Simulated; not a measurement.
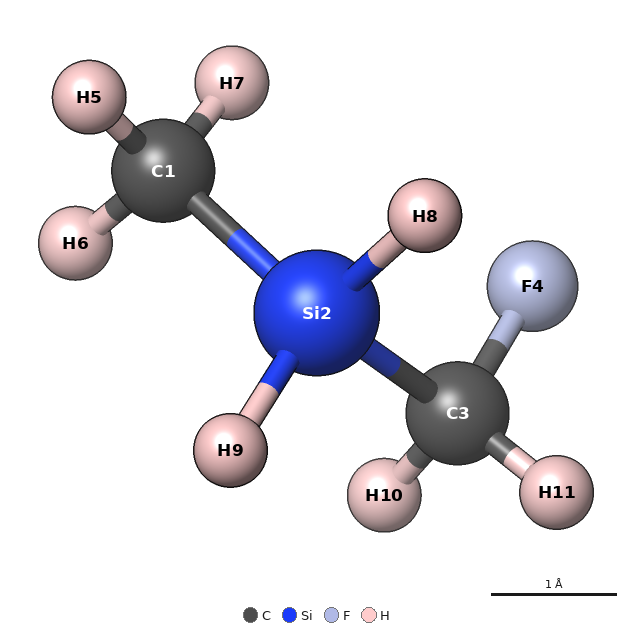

Numbered structure. The computed structure is the end point of a PBE-D4/def2-SVP optimisation. No frequency run is at hand to confirm it as a minimum.

List the bonds and their lengths.

```json
{"bond": "C1–Si2", "length (Å)": "1.886", "order": "single"}
{"bond": "C1–H5", "length (Å)": "1.108", "order": "single"}
{"bond": "C1–H6", "length (Å)": "1.109", "order": "single"}
{"bond": "C1–H7", "length (Å)": "1.109", "order": "single"}
{"bond": "Si2–C3", "length (Å)": "1.915", "order": "single"}
{"bond": "Si2–H8", "length (Å)": "1.505", "order": "single"}
{"bond": "Si2–H9", "length (Å)": "1.509", "order": "single"}
{"bond": "C3–F4", "length (Å)": "1.400", "order": "single"}
{"bond": "C3–H10", "length (Å)": "1.115", "order": "single"}
{"bond": "C3–H11", "length (Å)": "1.114", "order": "single"}
```

The run behind this (11 atoms in its input) needed 11 s (wall time) on 2 threads of Arm Neoverse V1. The host was shared, so the time is rough. The program was a development build.
